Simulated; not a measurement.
# Two runs on C3H3F5

System: C3H3F5.
Method of run A: RKS PBE0-D4/def2-TZVPP.

The geometry comes from this level: PBE0-D4/def2-TZVP. Text and figures count atoms from 1; the logs count them from 0 in places.

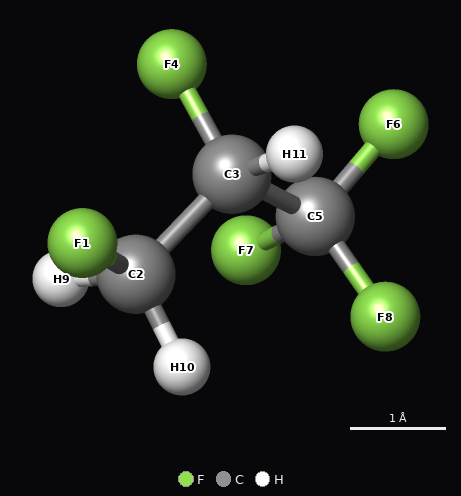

**Figure 1.** The structure as given in the input (ball-and-stick view, seen at a tilt; atoms are numbered from 1 in the order of the input). Bond lengths as drawn: C–C 1.51 to 1.52 Å, C–F 1.33 to 1.37 Å and C–H 1.09 Å.

**Input, run A**
```yaml
crystal:
  periodic: [false, false, false]
  atoms:
    - {symbol: F, position_ang: [-0.899918, -2.106039, -0.801764]}
    - {symbol: C, position_ang: [-0.166859, -0.945643, -0.855288]}
    - {symbol: C, position_ang: [-0.435574, -0.134899, 0.387446]}
    - {symbol: F, position_ang: [-1.695354, 0.399404, 0.341759]}
    - {symbol: C, position_ang: [0.559047, 1.008945, 0.545241]}
    - {symbol: F, position_ang: [0.256663, 1.766139, 1.594020]}
    - {symbol: F, position_ang: [0.587654, 1.792588, -0.535017]}
    - {symbol: F, position_ang: [1.790052, 0.516250, 0.728688]}
    - {symbol: H, position_ang: [-0.466248, -0.381757, -1.742084]}
    - {symbol: H, position_ang: [0.893769, -1.202875, -0.918496]}
    - {symbol: H, position_ang: [-0.358031, -0.769112, 1.276297]}
basis:
  gaussian: {orbitals: def2-TZVPP}
hamiltonian: {xc: pbe0, dispersion: d4}
output: {orbitals: {seedname: orbitals}}
```

Launched with:
```bash
dft run in.yaml --threads 4 --pin off --events-out ev --progress --plain --max-ram 11315MiB
```

Hardware: 4 threads of Arm Neoverse V2, 23 GiB of memory available, shared host.

**Output (run A)**
```
Functional definition: PBE0
  parameter a = 0.25
  parameter kappa = 0.804
  parameter beta = 0.06672455060314922
  exchange = (1 - a)*pbe_x(kappa = kappa, mu = beta*pi^2/3) + a*exact_x
  correlation = pbe_c(beta = beta)
1497 factors; their error is unknown
mean field evaluation 1: about -16731.3863 eV, gradient 4.9e1 eV
mean field evaluation 2: about -16730.6275 eV, gradient 5.6e1 eV
mean field evaluation 4: about -16734.9827 eV, gradient 2.3e0 eV
mean field evaluation 8: about -16734.9924 eV, gradient 4.0e-2 eV
mean field evaluation 16: about -16735.0292 eV, gradient 7.7e-5 eV
mean field -16735.02921823 eV, -615.0009803597 hartree, gradient 7.7e-5 eV, S^2 0.000000; 0 other end points of the search recorded, 0 dependent functions left out
reference -16735.02923945 eV, -615.0009811394 hartree; 33, 33 occupied and 257, 257 virtual orbitals, 1497 factors
Total energy: -16735.20127975 eV, -615.0073035040 hartree
```

The input of run B differs as follows (lines with − go, lines with + come):
```diff
-  gaussian: {orbitals: def2-TZVPP}
+  gaussian: {orbitals: def2-SVP}
```

What does this change do to the results?

The total energy of run B is 463.4 kcal/mol higher, which measures the change of settings and not a stability. The HOMO goes from −10.14 to −9.94 eV. The LUMO goes from 1.29 to 1.82 eV. The basis functions go from 290 to 127.

**Output (run B)**
```
Functional definition: PBE0
  parameter a = 0.25
  parameter kappa = 0.804
  parameter beta = 0.06672455060314922
  exchange = (1 - a)*pbe_x(kappa = kappa, mu = beta*pi^2/3) + a*exact_x
  correlation = pbe_c(beta = beta)
1388 factors; their error is unknown
mean field evaluation 1: about -16711.9157 eV, gradient 4.3e1 eV
mean field evaluation 2: about -16710.9747 eV, gradient 5.1e1 eV
mean field evaluation 4: about -16714.9198 eV, gradient 1.7e0 eV
mean field evaluation 8: about -16714.9267 eV, gradient 2.7e-2 eV
mean field evaluation 16: about -16714.9329 eV, gradient 9.0e-5 eV
mean field -16714.93292716 eV, -614.2624552849 hartree, gradient 2.3e-5 eV, S^2 0.000000; 0 other end points of the search recorded, 0 dependent functions left out
reference -16714.93294349 eV, -614.2624558847 hartree; 33, 33 occupied and 94, 94 virtual orbitals, 1388 factors
Total energy: -16715.10498379 eV, -614.2687782493 hartree
```

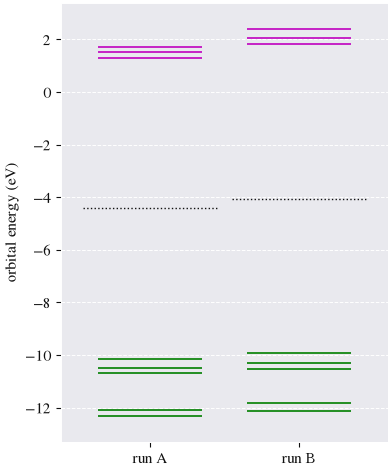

**Figure 2.** The five highest filled and three lowest empty orbital energies of the two runs; the dotted lines part filled from empty levels. The HOMO–LUMO gap is 11.43 eV in run A and 11.76 eV in run B.

**The two runs side by side**

```tsv
quantity	run A	run B
outcome	converged	converged
total energy (hartree)	−615.007304	−614.268778
HOMO (eV)	−10.14	−9.94
LUMO (eV)	1.29	1.82
basis functions	290	127
wall time (shared host)	3.3 s	1.3 s
```
